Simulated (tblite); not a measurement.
**C2H3ClSe (SMILES C=C(Cl)[SeH]) at IPEA1-xTB**

Aim: the vertical ionisation energy of C2H3ClSe at IPEA1-xTB, from 2 runs. 

The results are computed with tblite 0.8.0.

19 further runs of the same task are left out: 19 set aside as unsound or not needed.

### 1 The molecule

C2H3ClSe has 7 atoms, charge 0, and is taken as a singlet. As SMILES, `C=C(Cl)[SeH]`. The shape comes from GFN2-xTB, which is rough for such elements, and wasn't checked as a minimum. This is one conformer, not always the lowest.

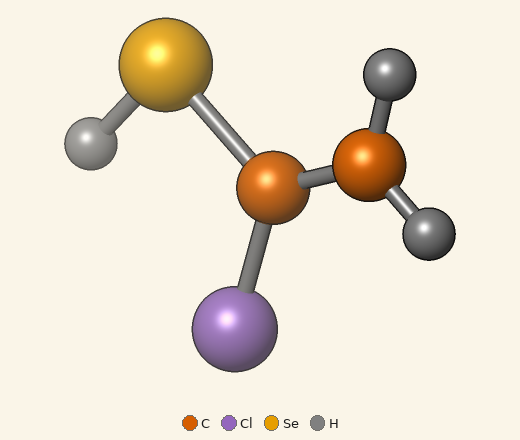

The structure, seen from a chosen angle (carbon orange, chlorine purple, selenium amber, hydrogen grey).

### 2 Energy and gradient at IPEA1-xTB

File job.py:

```python
import json
import numpy as np
from tblite.interface import Calculator
from tblite.interface import symbols_to_numbers

geometry = """
C      0.106280     0.369190     1.154160
C     -0.174090     0.041170    -0.096240
Cl    -1.704490     0.342490    -0.817480
Se     1.109590    -0.802600    -1.246680
H      1.080440     0.160210     1.563480
H     -0.612230     0.848390     1.795110
H      0.194510    -0.958850    -2.352350
"""
lines = [l.split() for l in geometry.strip().splitlines()]
symbols = [l[0] for l in lines]
numbers = np.array(symbols_to_numbers(symbols))
positions = np.array([l[1:4] for l in lines], float) / 0.529177210903

tb = Calculator("IPEA1-xTB", numbers, positions, charge=0, uhf=0)
tb.set("accuracy", 0.1)
tb.add("spin-polarization", 1.0)
res = tb.singlepoint()

print(f"Energy: {res.get('energy'):.8f} Eh")
eps = np.atleast_2d(res.get("orbital-energies")) * 27.211386
occ = np.atleast_2d(res.get("orbital-occupations"))
filled = occ.sum(axis=0) if eps.shape[0] == 1 else occ[0]
homo = np.nonzero(filled > 0.5)[0].max()
print(f"HOMO {eps[0, homo]:.4f} eV")
if homo + 1 < eps.shape[1]:
    print(f"LUMO {eps[0, homo + 1]:.4f} eV, gap {eps[0, homo + 1] - eps[0, homo]:.4f} eV")
mu = res.get("dipole") * 2.541746
print(f"dipole: {np.linalg.norm(mu):.4f} D, components " + " ".join(f"{c:.4f}" for c in mu))
q = res.get("charges")
g = res.get("gradient")
print("atom     charge      dE/dx        dE/dy        dE/dz   (Eh/bohr)")
for i, s in enumerate(symbols):
    print(f"{s:<2}{i + 1:<3} {q[i]:9.4f} {g[i, 0]:12.7f} {g[i, 1]:12.7f} {g[i, 2]:12.7f}")
print(f"gradient norm {np.linalg.norm(g):.6f} Eh/bohr")
out = {k: np.asarray(res.get(k)).tolist() for k in ("energy", "gradient", "charges", "dipole", "orbital-energies", "orbital-occupations")}
out.update(symbols=symbols, positions=(positions * 0.529177210903).tolist())
json.dump(out, open("results.json", "w"))
```

Started as:

```bash
$ python job.py
```

Standard output:

```text
------------------------------------------------------------
  cycle        total energy    energy error   density error
------------------------------------------------------------
      1     -14.28691821208  -1.4436457E+01   3.0731276E-01
      2     -14.24787626685   3.9041945E-02   1.9391193E-01
      3     -14.07036276684   1.7751350E-01   2.0460083E-01
      4     -14.32280007245  -2.5243731E-01   7.8186564E-03
      5     -14.32330517584  -5.0510339E-04   4.0729105E-03
      6     -14.32332904436  -2.3868528E-05   1.7790395E-03
      7     -14.32335464458  -2.5600213E-05   3.4817215E-04
      8     -14.32335526472  -6.2014042E-07   1.3749378E-04
      9     -14.32335537531  -1.1058937E-07   8.2700785E-06
     10     -14.32335537550  -1.9695179E-10   1.2685006E-06
------------------------------------------------------------

 total:                                   0.016 sec
Energy: -14.32335538 Eh
HOMO -10.9137 eV
LUMO -6.1428 eV, gap 4.7709 eV
dipole: 1.3730 D, components 1.2249 -0.3254 0.5282
atom     charge      dE/dx        dE/dy        dE/dz   (Eh/bohr)
C 1     -0.0677    0.0043878    0.0039079    0.0164090
C 2      0.0578    0.0064722   -0.0005370    0.0052676
Cl3     -0.1369   -0.0201085    0.0036809   -0.0102827
Se4     -0.0655    0.0189906   -0.0038751    0.0052004
H 5      0.0565   -0.0017279   -0.0002367   -0.0027286
H 6      0.0554    0.0020121   -0.0020999   -0.0039931
H 7      0.1003   -0.0100263   -0.0008402   -0.0098725
gradient norm 0.039162 Eh/bohr
```

Wall time 0.31 s (1 thread of Intel Xeon at 2.50GHz (Skylake/Cascade Lake), shared host).

### 3 The doublet cation

File run.py:

```python
import json
import numpy as np
from ase import Atoms
from ase.units import Bohr
from tblite.ase import TBLite
from ase.units import kJ, mol as mol_
from ase.units import Debye

mol = Atoms(["C", "C", "Cl", "Se", "H", "H", "H"], positions=Bohr * np.array([
    [0.200840, 0.697668, 2.181046],
    [-0.328982, 0.077800, -0.181867],
    [-3.221019, 0.647212, -1.544813],
    [2.096821, -1.516694, -2.355884],
    [2.041736, 0.302753, 2.954549],
    [-1.156947, 1.603225, 3.392266],
    [0.367571, -1.811964, -4.445297],
]))
start = mol.get_positions()

mol.calc = TBLite(
    method="IPEA1-xTB",
    charge=1,
    multiplicity=2,
    accuracy=0.1,
    spin_polarization=1.0,
    verbosity=0,
)
print(f"Energy: {mol.get_potential_energy() / (kJ / mol_):.6f} kJ/mol")
print(f"Dipole: {np.linalg.norm(mol.get_dipole_moment()) / Debye:.4f} D")
for a, q in zip(mol, mol.get_charges()):
    print(f"{a.symbol}{a.index + 1} {q:+.4f}")
print("Forces (eV/angstrom):")
for a, F in zip(mol, mol.get_forces()):
    print(f"{a.symbol:<2} {F[0]:11.6f} {F[1]:11.6f} {F[2]:11.6f}")
json.dump(dict(energy=mol.get_potential_energy(), forces=mol.get_forces().tolist(), dipole=mol.get_dipole_moment().tolist(), charges=mol.get_charges().tolist(),
               symbols=mol.get_chemical_symbols(), start=start.tolist(), final=mol.positions.tolist()), open("results.json", "w"))
```

Started as:

```bash
$ python run.py
```

Standard output:

```text
Energy: -36297.967153 kJ/mol
Dipole: 2.9656 D
C1 +0.0403
C2 +0.1088
Cl3 +0.0804
Se4 +0.2943
H5 +0.1375
H6 +0.1424
H7 +0.1963
Forces (eV/angstrom):
C     0.393393    0.172910    0.839069
C    -1.334892   -0.527124   -2.997264
Cl    1.795632   -0.315299    0.998227
Se   -1.245036    0.524730    0.485534
H     0.126063    0.015008    0.172754
H    -0.160392    0.111984    0.194388
H     0.425232    0.017790    0.307293
```

Run time: 0.35 s. Hardware: 1 thread of Intel Xeon at 2.50GHz (Skylake/Cascade Lake), shared host.

### 4 Results

Level: IPEA1-xTB.

| quantity | value |
| --- | --- |
| singlet C2H3ClSe: total energy | -14.32336 Eh |
| singlet C2H3ClSe: dipole moment | 1.37 D |
| singlet C2H3ClSe: HOMO energy | -10.91 eV |
| singlet C2H3ClSe: LUMO energy | -6.14 eV |
| singlet C2H3ClSe: HOMO–LUMO gap | 4.77 eV |
| singlet C2H3ClSe: largest force on an atom | 1.177 eV/Å |
| doublet cation: total energy | -13.82517 Eh |
| doublet cation: largest force on an atom | 3.323 eV/Å |
| vertical ionisation energy (to the doublet cation) | 13.556 eV |

**Reading.** Removing an electron at fixed nuclei costs 13.56 eV (313 kcal/mol). The largest force (singlet C2H3ClSe) is 1.18 eV/Å: the shape isn't a stationary point for this species at this level. No empirical shift is applied, and without it xTB methods put this difference several eV too high. Mulliken charges (singlet C2H3ClSe) run from -0.14 on Cl3 to +0.10 on H7. Mulliken charges (doublet cation) run from +0.04 on C1 to +0.29 on Se4.
